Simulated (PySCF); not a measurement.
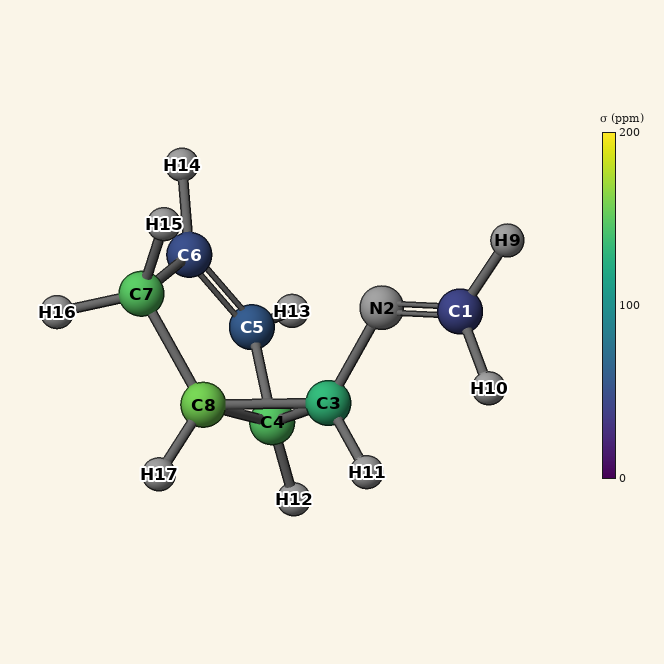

Atoms are coloured by their isotropic NMR shieldings (C only, the others grey). Geometry: a frame of a GFN2-xTB molecular-dynamics simulation, not a minimum. Level of theory: GIAO PBE0/pcSseg-1 NMR shielding, non-relativistic, gas phase (PySCF 2.14.0).

Give the isotropic NMR shieldings of the C atoms atom by atom.

```tsv
atom	σ (ppm)
C1	41.7
C3	132.2
C4	148.3
C5	57.0
C6	49.1
C7	148.6
C8	158.1
```

Time and hardware: the PBE0/pcSseg-1 NMR shielding run behind this (17 atoms in its input) needed 92 s on one thread (processor not recorded).
